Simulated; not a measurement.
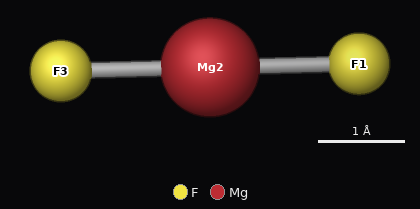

**Figure 1.** The structure (ball-and-stick view, seen at a tilt; atoms are numbered from 1 in the order of the input). Sticks mark near contacts.

**Two runs on MgF2**

System: MgF2.
Method of run A: RKS PBE0-D4/def2-TZVPP.

The geometry comes from this level: PBE0-D4/def2-TZVP. Text and figures count atoms from 1; the logs count them from 0 in places.

### The input, run A
```yaml
crystal:
  periodic: [false, false, false]
  atoms:
    - {symbol: F, position_ang: [-1.414782, 0.734806, -0.700835]}
    - {symbol: Mg, position_ang: [-0.003626, -0.021565, -0.004411]}
    - {symbol: F, position_ang: [1.407507, -0.778041, 0.691946]}
basis:
  gaussian: {orbitals: def2-TZVPP}
hamiltonian: {xc: pbe0, dispersion: d4}
output: {orbitals: {seedname: orbitals}}
```

Hardware: 2 CPU threads, shared host.

### Output (run A)
```
Functional definition: PBE0
  parameter a = 0.25
  parameter kappa = 0.804
  parameter beta = 0.06672455060314922
  exchange = (1 - a)*pbe_x(kappa = kappa, mu = beta*pi^2/3) + a*exact_x
  correlation = pbe_c(beta = beta)
600 factors; their error is unknown
mean field evaluation 1: about -10870.3825 eV, gradient 6.1e1 eV
mean field evaluation 2: about -10851.8508 eV, gradient 1.3e2 eV
mean field evaluation 4: about -10876.0241 eV, gradient 7.6e-1 eV
mean field evaluation 8: about -10876.0639 eV, gradient 5.8e-3 eV
mean field -10876.06394632 eV, -399.6879779665 hartree, gradient 4.1e-5 eV, S^2 0.000000; 0 other end points of the search recorded, 0 dependent functions left out
reference -10876.06398057 eV, -399.6879792249 hartree; 15, 15 occupied and 79, 79 virtual orbitals, 600 factors
Total energy: -10876.08531852 eV, -399.6887633801 hartree
```

For run B the input was changed thus:
```diff
-  gaussian: {orbitals: def2-TZVPP}
+  gaussian: {orbitals: def2-SVP}
```

How does run B compare with run A?

The total energy of run B is 201.0 kcal/mol higher, which measures the change of settings and not a stability. The HOMO goes from −10.28 to −10.14 eV. The basis functions go from 94 to 46.

### Output (run B)
```
Functional definition: PBE0
  parameter a = 0.25
  parameter kappa = 0.804
  parameter beta = 0.06672455060314922
  exchange = (1 - a)*pbe_x(kappa = kappa, mu = beta*pi^2/3) + a*exact_x
  correlation = pbe_c(beta = beta)
406 factors; integrals over basis functions are off by at most 5.5e-4 eV
mean field evaluation 1: about -10862.2391 eV, gradient 5.5e1 eV
mean field evaluation 2: about -10846.4708 eV, gradient 1.1e2 eV
mean field evaluation 4: about -10867.3467 eV, gradient 4.3e-1 eV
mean field evaluation 8: about -10867.3476 eV, gradient 1.1e-3 eV
mean field -10867.34764617 eV, -399.3676598441 hartree, gradient 1.9e-5 eV, S^2 0.000000; 0 other end points of the search recorded, 0 dependent functions left out
reference -10867.34768460 eV, -399.3676612561 hartree; 15, 15 occupied and 31, 31 virtual orbitals, 406 factors
Total energy: -10867.36902255 eV, -399.3684454114 hartree
```

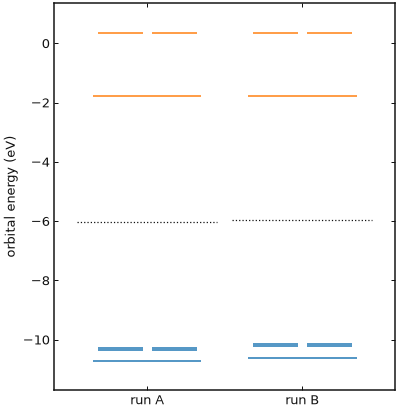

**Figure 2.** The five highest filled and three lowest empty orbital energies of the two runs; the dotted lines part filled from empty levels. The HOMO–LUMO gap is 8.50 eV in run A and 8.36 eV in run B.

### The two runs side by side

| quantity | run A | run B |
| --- | --- | --- |
| outcome | converged | converged |
| total energy (hartree) | −399.688763 | −399.368445 |
| HOMO (eV) | −10.28 | −10.14 |
| LUMO (eV) | −1.78 | −1.78 |
| basis functions | 94 | 46 |

Wall time of the runs with 3 atoms in the input: PBE0-D4/def2-SVP single point, 0.5 s; PBE0-D4/def2-TZVPP single point, 0.65 s. They ran on 2 threads (processor not recorded). This isn't a like-for-like benchmark. The program was a development build.
